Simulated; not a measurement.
# linear Cs chain: one chain at several levels of theory, part 2 of 3

Wanted: the relaxed geometry and the open channels of the linear Cs chain, by several methods.

DFT PBE, plane waves, PAW; relaxation of a chain's period (the session's first sound run).

So far. Step 2 (Relaxation of atoms and period, level PBE, cutoff 420 …): The cell's length comes to 4.961 Å with no moment.

## 3. The wire at its relaxed period, level PBE, cutoff 420 eV

This step: DFT PBE, plane waves, PAW; channels and complex bands of a perfect chain.

At the relaxed period the Bloch states of the perfect chain are found at each energy: those that move forward count the open channels, and those that decay describe how a disturbance dies away inside the wire itself. An energy step of 0.035 eV is under the 0.039 eV that the program asks for its thermal average at 300 K.

Input file input.yaml:

```yaml
crystal:
  lattice:
    - [7.5, 0.0, 0.0]
    - [0.0, 7.5, 0.0]
    - [0.0, 0.0, 4.9610534131]
  atoms:
    - { symbol: Cs, position: [0.5, 0.5, 0.0] }
kpoints:
  mp_grid: { grid: [1, 1, 17] }
  band_path: { path: ["Γ", Z], npoints: 60 }
scf:
  occupations: { method: fermi_dirac, width: 0.05 }
hamiltonian:
  xc: pbe
output:
  transmission:
    e_range: [-2, 2]
    de: 0.035
    kmesh: [1, 1]
    reduced_basis: true
    leads: [[0, 0]]
  dos: { projected: true, e_range: [-6, 4] }
  write_potential: true
  write_density: true
  volumetric_format: npy
  elf: true
```

Command:

```bash
dft run input.yaml --threads 4 --pin off --max-ram 8192MiB --backend cpu --events-out ev --progress --plain --runs-dir out
```

Numbers of over 12 decimals in the logs are rounded to 6 here.

The program printed:

```text
[...]
Crystal: 1 atoms, lattice volume = 279.059 Å³
Basis set: ecut = 420 eV, 5465 PW (Γ)
Bands: 9, of which v1, the nominal top of the filled ones, is band 5 counted from 1 (4 counted from 0)
Symmetry: 16 space group operations
[...]
k-points: 9 of 17
[...]
SCF iter   1: F=—  HF=-5670.765877 eV  |F-HF|=—  |Δ(HF+E_count)|=         —  Δρ=1.33e-3  dr2=4.04e-2  ethr=1.77e-3  ⟨swp⟩=6.2  Hψ=681  notcnv=0
[...]
SCF iter   6: F=-5670.771094 eV  HF=-5670.771094 eV  |F-HF|=1.19e-8  |Δ(HF+E_count)|=   8.45e-8  Δρ=1.19e-6  dr2=8.83e-9  ethr=1.11e-9  ⟨swp⟩=4.7  Hψ=370  notcnv=0
SCF 1 converged in 6 iterations: F = -5670.771094 eV  dr2 = 8.83e-9
[...]
NSCF: frozen V_eff on 61 k-points
transmission: 7 of 42 steps passed
transmission: 14 of 42 steps passed
[...]
transmission: 42 of 42 steps passed
SCF converged after 6 iterations
Free energy (F): -5670.771094 eV
[...]
Internal energy: -5670.762212 eV  (E = F + TS)
E sigma→0 (E₀):  -5670.766653 eV
Entropy (-TS):   -0.008882 eV (-8.882 meV/atom)
Fermi energy:    -0.725202 eV
[...]
--- Band table (eV; the first three rows and the last of 9) ---
[...]
--- Transmission ---
  basis      : 497 plane waves across, 7 finite elements along
  points     : 1, standing for a mesh of 1 x 1
  filling    : by the input's occupations and mesh, since the crystals that have channels conduct as metals do. If one of these is a semiconductor, that mesh has misplaced its level
  energies   : 115 from -2.000000 to 1.990000 eV about the Fermi level, 0.035000 eV apart; the leads are filled to 0.000000 eV, and channels, transmission and decay are at -0.005000 eV
  crystal 0  : Cs1, at the sites [0, 0], period 4.9611 Å: whole cells are its period
    offset         : up to 0.0000 Å between an atom of the period and one for which it stands
    filled         : 4.8 meV under the level at which it is neutral
    channels       : 1.000000e0 a spin
    conductance    : 1.3774e14 S/m² at 300 K; may be off by some 0.0 % by where its bands' edges are placed, 0.0 % from the distance to neutral
```

Elapsed: 12 s, on 4 threads of Arm Neoverse V2, shared host; peak memory 0.52 GiB; 42 s of CPU time.

The column dr2 measures how far the density is from self-consistency, as an energy; F and HF (Harris–Foulkes) agree once it is small.

This step gave:

```
energy at zero smearing                                  : -5670.7667 eV
channels at the energy nearest the Fermi level, one spin : 1
conductance of the lead as this run defines it           : 1.0000 G₀
band gap                                                 : 0 eV
```

Table of open channels of the lead, one spin by energy, zero at the Fermi level:

```csv
energy (eV),"open channels of the lead, one spin"
-0.985,0
-0.495,1
-0.005,1
0.485,1
1.010,1
1.500,1
```

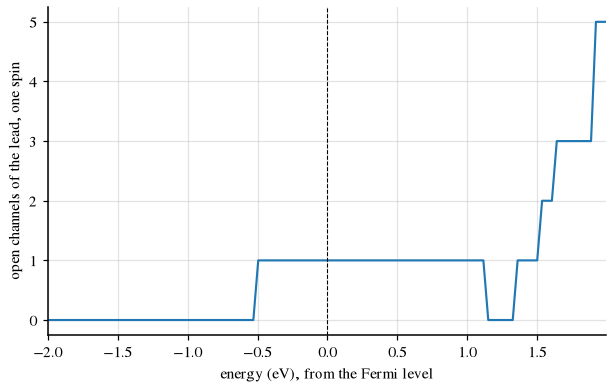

Open channels of the lead, one spin, plotted against energy.

The slowest values at each energy, most degenerate partners merged, listed up to 1.5 1/Å. Im kz of the slowest decaying states against energy, zero at the Fermi level:

```csv
energy (eV),decay 1 (Å⁻¹),decay 2 (Å⁻¹),decay 3 (Å⁻¹),decay 4 (Å⁻¹)
-2.000,0.463,0.806,0.844,1.01
-1.510,0.394,0.732,0.800,0.940
-0.985,0.285,0.649,0.747,0.861
-0.495,0.569,0.691,0.779,1.01
-0.005,0.486,0.628,0.687,0.940
0.485,0.395,0.552,0.579,0.860
1.010,0.277,0.430,0.451,0.764
1.500,0.0428,0.198,0.313,0.658
```

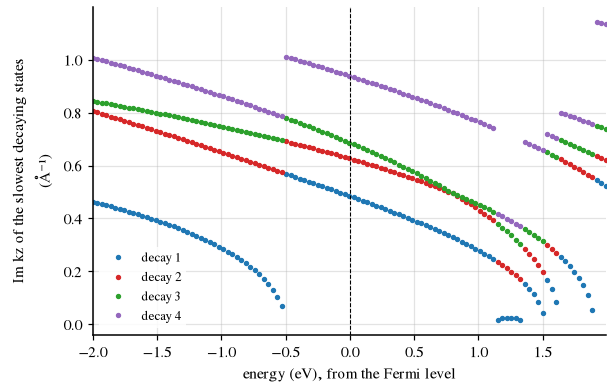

Im kz of the slowest decaying states, plotted against energy.

The electronic bands at the labelled points (eV, zero at the Fermi level):

```csv
point,band 5,band 6,band 7,band 8
Γ,-0.50,1.51,1.63,2.56
Z,1.12,1.35,1.90,1.90
```

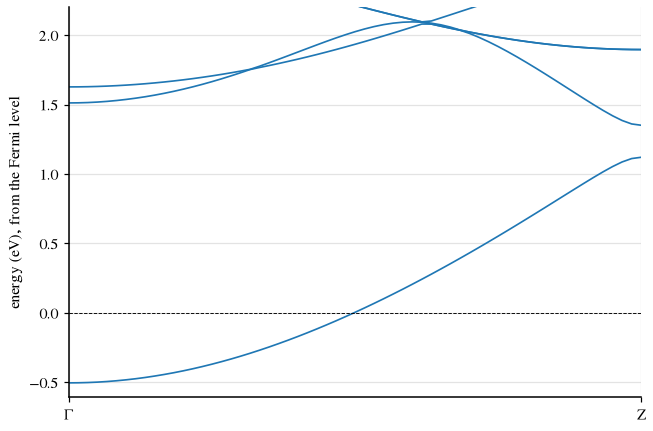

Electronic bands along the path.

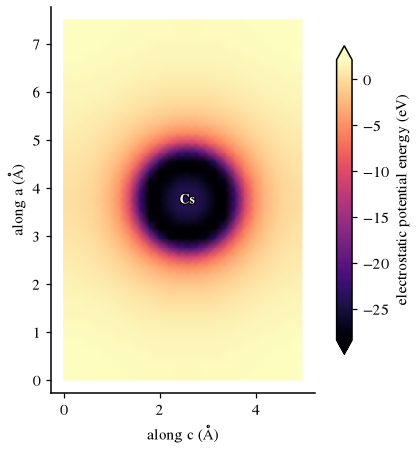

Electrostatic potential energy in the ca plane at fractional y = 0.500, with atoms of Cs within 0.2 Å of it. With pseudopotentials it is smooth inside the atoms' cores, unlike the true potential. The map starts off the cell's origin, so that atoms lie inside it.

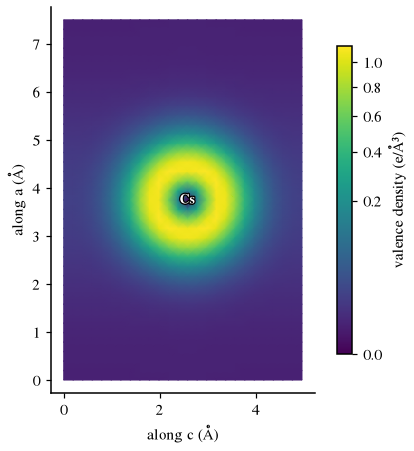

Valence density in the ca plane at fractional y = 0.500, with atoms of Cs within 0.2 Å of it. It is the smooth field of the valence electrons, not physical close to the nuclei. The map starts off the cell's origin, so that atoms lie inside it. The colour scale is stretched toward low values.

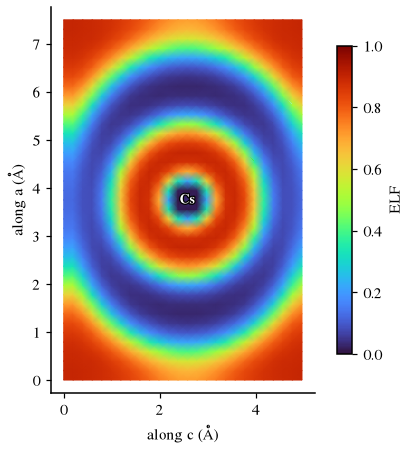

ELF in the ca plane at fractional y = 0.500, with atoms of Cs within 0.2 Å of it. It is the smooth field of the valence electrons, not physical close to the nuclei. The map starts off the cell's origin, so that atoms lie inside it.

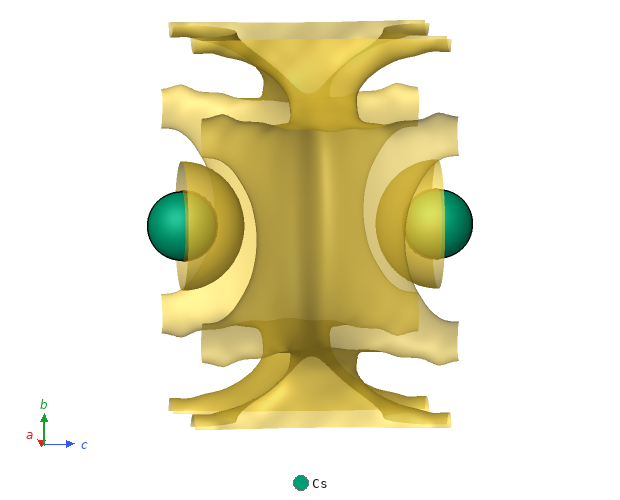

Surface of ELF = 0.82.

By hand: the program gives 1.3774 × 10^14 S/m² over the cell's cross-section of 56.25 Å² = 5.625 × 10^-19 m², so one cell conducts 7.748 × 10^-5 S. Divided by G0 = 2e²/h = 7.748 × 10^-5 S this is 1.000 G0, a resistance of 12.9 kΩ.

At the computed energy nearest the Fermi level there are 1 channel a spin, and the thermal average gives 1.000 G₀.

## 4. Relaxing the period, cutoff 500 eV

This step: DFT r2SCAN, plane waves, PAW; relaxation of a chain's period.

The relaxation is repeated under another functional. r2SCAN also reads the kinetic-energy density; it often gives larger moments and wider gaps than PBE, at a higher cost. Against the first PBE run of this kind, the cutoff is 500 eV against 420.

Input file input.yaml:

```yaml
crystal:
  lattice:
    - [7.5, 0.0, 0.0]
    - [0.0, 7.5, 0.0]
    - [0.0, 0.0, 4.5384]
  atoms:
    - { symbol: Cs, position: [0.5, 0.5, 0.0], spin: 0.5 }
magnetization:
  spin_polarized: true
kpoints:
  mp_grid: { grid: [1, 1, 18] }
scf:
  occupations: { method: fermi_dirac, width: 0.05 }
hamiltonian:
  xc: r2scan
relax:
  cell: { fix: [a, b, alpha, beta, gamma] }
  max_steps: 60
```

The program printed:

```text
[...]
Crystal: 1 atoms, lattice volume = 255.285 Å³
Basis set: ecut = 500 eV, 6473 PW (Γ), exchange–correlation on 240×240×144 points (64 copies of the dense FFT grid, shifted against one another)
Bands: 9, of which v1, the nominal top of the filled ones, is band 5 counted from 1 (4 counted from 0)
Symmetry: 16 space group operations
[...]
-0.514182       0.000000       0.000000
        0.000000      -0.514182       0.000000
        0.000000       0.000000       0.007474
  P = ⅓ Tr σ = -0.3403 GPa (-3.403 kbar)
--- Relaxed structure (5 steps of the walk, 5 accepted, 1 SCFs on fresh bases) ---
[...]
cell:  # Å, volume = 284.8181 Å³
    - [7.5, 0.0, 0.0]
    - [0.0, 7.5, 0.0]
    - [0.0, 0.0, 5.063433]
  atoms:
    - { symbol: Cs, position: [0.5, 0.5, 0.0] }
[key lines of the parts left out:]
SCF converged after 6 iterations
Magnetization: 0.0002 μB (4.5001 up, 4.4999 down)
Free energy (F): -5685.959832 eV
Fermi energy:    -0.745379 eV
```

The job ended after 29 s (4 threads; peak memory 1.1 GiB; 1.8 min of CPU time).

The steps of the relaxation:

```csv
step,energy less that of the first step (eV),largest force component (eV/Å),pressure (GPa),volume (Å³)
1,0.0000,0.0000,-0.28,255.28
2,-0.0030,0.0000,-0.28,256.62
3,-0.0229,0.0000,-0.31,269.06
4,-0.0305,0.0000,-0.34,280.90
5,-0.0311,0.0000,-0.34,284.82
6*,-0.0311,0.0000,-0.34,284.82
```

Relaxation steps marked * repeat the geometry before them on a plane-wave basis chosen anew for their cell, so energy and pressure can jump there.

```csv
cell as run,before,after,change
c (Å),4.538,5.063,+11.6 %
```

The relaxed structure:

```xyz
1
Lattice="7.5000 0.0000 0.0000 0.0000 7.5000 0.0000 0.0000 0.0000 5.0634" Properties=species:S:1:pos:R:3
Cs    3.7500    3.7500    0.0000
```

The cell's length comes to 5.063 Å, +2.1 % against the first run, with no moment.

The cell grew by 11.6 % in its periodic edges.

## 5. The wire at its relaxed period, level r2SCAN, cutoff 500 eV

This step: DFT r2SCAN, plane waves, PAW; channels and complex bands of a perfect chain.

The channels are counted again under r2SCAN, at the period that it gave. Its window is narrower, to save time.

Input file input.yaml:

```yaml
crystal:
  lattice:
    - [7.5, 0.0, 0.0]
    - [0.0, 7.5, 0.0]
    - [0.0, 0.0, 5.0634328542]
  atoms:
    - { symbol: Cs, position: [0.5, 0.5, 0.0] }
kpoints:
  mp_grid: { grid: [1, 1, 16] }
  band_path: { path: ["Γ", Z], npoints: 60 }
scf:
  occupations: { method: fermi_dirac, width: 0.05 }
hamiltonian:
  xc: r2scan
output:
  transmission:
    e_range: [-0.7, 0.7]
    de: 0.035
    kmesh: [1, 1]
    reduced_basis: true
    leads: [[0, 0]]
  dos: { projected: true, e_range: [-6, 4] }
```

The program printed:

```text
[...]
Crystal: 1 atoms, lattice volume = 284.818 Å³
Basis set: ecut = 500 eV, 7219 PW (Γ), exchange–correlation on 240×240×160 points (64 copies of the dense FFT grid, shifted against one another)
Bands: 9, of which v1, the nominal top of the filled ones, is band 5 counted from 1 (4 counted from 0)
Symmetry: 16 space group operations
[...]
k-points: 9 of 16
[...]
Fermi energy:    -0.749222 eV
[...]
--- Band table (eV; the first three rows and the last of 9) ---
[...]
--- Transmission ---
  basis      : 593 plane waves across, 7 finite elements along
  points     : 1, standing for a mesh of 1 x 1
[...]
crystal 0  : Cs1, at the sites [0, 0], period 5.0634 Å: whole cells are its period
[...]
filled         : 0.9 meV over the level at which it is neutral
    channels       : 1.000000e0 a spin
[...]
[key lines of the parts left out:]
SCF converged after 7 iterations
Free energy (F): -5685.959276 eV
```

Run time: 1.9 min. Hardware: 4 threads; peak memory 2.2 GiB; 5.7 min of CPU time.

At the computed energy nearest the Fermi level there are 1 channel a spin, and the thermal average gives 1.000 G₀.

## 6. Relaxation of atoms and period

This step: DFT PBEsol, plane waves, PAW; relaxation of a chain's period.

The relaxation is repeated under another functional. PBEsol weakens PBE's gradient terms and usually lands between LDA and PBE.

Input file input.yaml:

```yaml
crystal:
  lattice:
    - [7.5, 0.0, 0.0]
    - [0.0, 7.5, 0.0]
    - [0.0, 0.0, 4.5384]
  atoms:
    - { symbol: Cs, position: [0.5, 0.5, 0.0], spin: 0.5 }
magnetization:
  spin_polarized: true
kpoints:
  mp_grid: { grid: [1, 1, 18] }
scf:
  occupations: { method: fermi_dirac, width: 0.05 }
hamiltonian:
  xc: pbesol
relax:
  cell: { fix: [a, b, alpha, beta, gamma] }
  max_steps: 60
```

The program printed:

```text
[...]
Crystal: 1 atoms, lattice volume = 255.285 Å³
Basis set: ecut = 420 eV, 5023 PW (Γ), exchange–correlation on 108×108×64 points (8 copies of the dense FFT grid, shifted against one another)
Bands: 9, of which v1, the nominal top of the filled ones, is band 5 counted from 1 (4 counted from 0)
Symmetry: 16 space group operations
[...]
-0.495164       0.000000       0.000000
        0.000000      -0.495164       0.000000
        0.000000       0.000000       0.002469
  P = ⅓ Tr σ = -0.3293 GPa (-3.293 kbar)
--- Relaxed structure (5 steps of the walk, 5 accepted, 1 SCFs on fresh bases) ---
[...]
cell:  # Å, volume = 274.6959 Å³
    - [7.5, 0.0, 0.0]
    - [0.0, 7.5, 0.0]
    - [0.0, 0.0, 4.883482]
  atoms:
    - { symbol: Cs, position: [0.5, 0.5, 0.0] }
[key lines of the parts left out:]
SCF converged after 5 iterations
Magnetization: -0.0000 μB (4.5000 up, 4.5000 down)
Free energy (F): -5585.759216 eV
Fermi energy:    -0.718594 eV
```

Wall time 5.4 s (4 threads); peak memory 0.48 GiB; 20 s of CPU time.

The steps of the relaxation:

```csv
step,energy less that of the first step (eV),largest force component (eV/Å),pressure (GPa),volume (Å³)
1,0.0000,0.0000,-0.27,255.28
2,-0.0016,0.0000,-0.28,256.26
3,-0.0139,0.0000,-0.32,268.70
4,-0.0151,0.0000,-0.33,273.51
5,-0.0152,0.0000,-0.33,274.70
6*,-0.0152,0.0000,-0.33,274.70
```

Relaxation steps marked * repeat the geometry before them on a plane-wave basis chosen anew for their cell, so energy and pressure can jump there.

```csv
cell as run,before,after,change
c (Å),4.538,4.883,+7.6 %
```

The relaxed structure:

```xyz
1
Lattice="7.5000 0.0000 0.0000 0.0000 7.5000 0.0000 0.0000 0.0000 4.8835" Properties=species:S:1:pos:R:3
Cs    3.7500    3.7500    0.0000
```

The cell's length comes to 4.883 Å, -1.6 % against the first run, with no moment.

The cell grew by 7.6 % in its periodic edges.

## 7. The wire at its relaxed period, level PBEsol, cutoff 420 eV

This step: DFT PBEsol, plane waves, PAW; channels and complex bands of a perfect chain.

The channels are counted again under PBEsol, at the period that it gave.

Input file input.yaml:

```yaml
crystal:
  lattice:
    - [7.5, 0.0, 0.0]
    - [0.0, 7.5, 0.0]
    - [0.0, 0.0, 4.883482144]
  atoms:
    - { symbol: Cs, position: [0.5, 0.5, 0.0] }
kpoints:
  mp_grid: { grid: [1, 1, 17] }
  band_path: { path: ["Γ", Z], npoints: 60 }
scf:
  occupations: { method: fermi_dirac, width: 0.05 }
hamiltonian:
  xc: pbesol
output:
  transmission:
    e_range: [-2, 2]
    de: 0.035
    kmesh: [1, 1]
    reduced_basis: true
    leads: [[0, 0]]
  dos: { projected: true, e_range: [-6, 4] }
```

The program printed:

```text
[...]
Crystal: 1 atoms, lattice volume = 274.696 Å³
Basis set: ecut = 420 eV, 5369 PW (Γ)
Bands: 9, of which v1, the nominal top of the filled ones, is band 5 counted from 1 (4 counted from 0)
Symmetry: 16 space group operations
[...]
k-points: 9 of 17
[...]
Fermi energy:    -0.729313 eV
[...]
--- Band table (eV; the first three rows and the last of 9) ---
[...]
--- Transmission ---
  basis      : 497 plane waves across, 7 finite elements along
  points     : 1, standing for a mesh of 1 x 1
[...]
crystal 0  : Cs1, at the sites [0, 0], period 4.8835 Å: whole cells are its period
[...]
filled         : 6.3 meV under the level at which it is neutral
    channels       : 1.000000e0 a spin
[...]
[key lines of the parts left out:]
SCF converged after 7 iterations
Free energy (F): -5585.759053 eV
```

It took 12 s on 4 threads; peak memory 0.52 GiB.

Table of open channels of the lead, one spin by energy, zero at the Fermi level:

```csv
energy (eV),"open channels of the lead, one spin"
-0.7400,0
-0.4950,1
-0.2500,1
-0.0050,1
0.2400,1
0.4850,1
0.7650,1
1.0100,1
1.2550,0
1.5000,2
1.7450,3
```

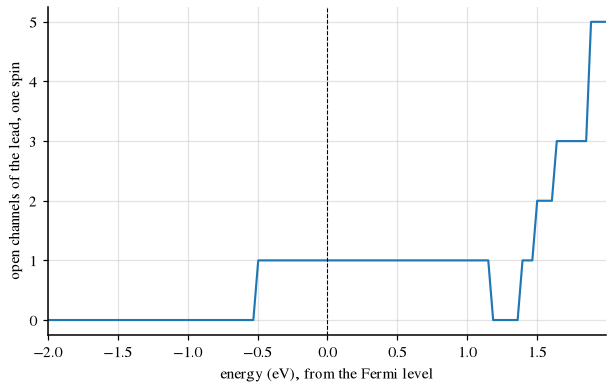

Open channels of the lead, one spin against energy.

At the computed energy nearest the Fermi level there are 1 channel a spin, and the thermal average gives 1.000 G₀.

## 8. Relaxing the period

This step: DFT RPBE, plane waves, PAW; relaxation of a chain's period.

The relaxation is repeated under another functional. RPBE strengthens the exchange enhancement and tends to longer, weaker bonds than PBE.

Input file input.yaml:

```yaml
crystal:
  lattice:
    - [7.5, 0.0, 0.0]
    - [0.0, 7.5, 0.0]
    - [0.0, 0.0, 4.5384]
  atoms:
    - { symbol: Cs, position: [0.5, 0.5, 0.0], spin: 0.5 }
magnetization:
  spin_polarized: true
kpoints:
  mp_grid: { grid: [1, 1, 18] }
scf:
  occupations: { method: fermi_dirac, width: 0.05 }
hamiltonian:
  xc: rpbe
relax:
  cell: { fix: [a, b, alpha, beta, gamma] }
  max_steps: 60
```

The program printed:

```text
[...]
Crystal: 1 atoms, lattice volume = 255.285 Å³
Basis set: ecut = 420 eV, 5023 PW (Γ), exchange–correlation on 108×108×64 points (8 copies of the dense FFT grid, shifted against one another)
Bands: 9, of which v1, the nominal top of the filled ones, is band 5 counted from 1 (4 counted from 0)
Symmetry: 16 space group operations
[...]
-0.444025       0.000000      -0.000000
        0.000000      -0.444025      -0.000000
       -0.000000      -0.000000       0.006562
  P = ⅓ Tr σ = -0.2938 GPa (-2.938 kbar)
--- Relaxed structure (6 steps of the walk, 6 accepted, 1 SCFs on fresh bases) ---
[...]
cell:  # Å, volume = 289.3074 Å³
    - [7.5, 0.0, 0.0]
    - [0.0, 7.5, 0.0]
    - [0.0, 0.0, 5.143242]
  atoms:
    - { symbol: Cs, position: [0.5, 0.5, 0.0] }
[key lines of the parts left out:]
SCF converged after 6 iterations
Magnetization: 0.0000 μB (4.5000 up, 4.5000 down)
Free energy (F): -5680.487398 eV
Fermi energy:    -0.688870 eV
```

It took 6.8 s on 4 threads; peak memory 0.5 GiB.

Step by step:

```csv
step,energy less that of the first step (eV),largest force component (eV/Å),pressure (GPa),volume (Å³)
1,0.0000,0.0000,-0.19,255.28
2,-0.0049,0.0000,-0.20,257.00
3,-0.0309,0.0000,-0.25,269.44
4,-0.0427,0.0000,-0.28,281.89
5,-0.0443,0.0000,-0.29,286.70
6,-0.0445,0.0000,-0.30,289.31
7*,-0.0448,0.0000,-0.29,289.31
```

Relaxation steps marked * repeat the geometry before them on a plane-wave basis chosen anew for their cell, so energy and pressure can jump there.

```csv
cell as run,before,after,change
c (Å),4.538,5.143,+13.3 %
```

The relaxed structure:

```xyz
1
Lattice="7.5000 0.0000 0.0000 0.0000 7.5000 0.0000 0.0000 0.0000 5.1432" Properties=species:S:1:pos:R:3
Cs    3.7500    3.7500    0.0000
```

The cell's length comes to 5.143 Å, +3.7 % against the first run, with no moment. That is +13 % against the start, more than a small adjustment.

The cell grew by 13.3 % in its periodic edges.

(Continued in part 3 of 3.)

[Logs are printed without paths, hosts, clocks, repeated set-up lines and the standing remarks that a program may print on its own settings, such as how far it seeks lower states.]

[Hosts, paths, dates, database ids (printed as entryN), source tags and the programs' standing remarks are cut or masked in the printed files.]
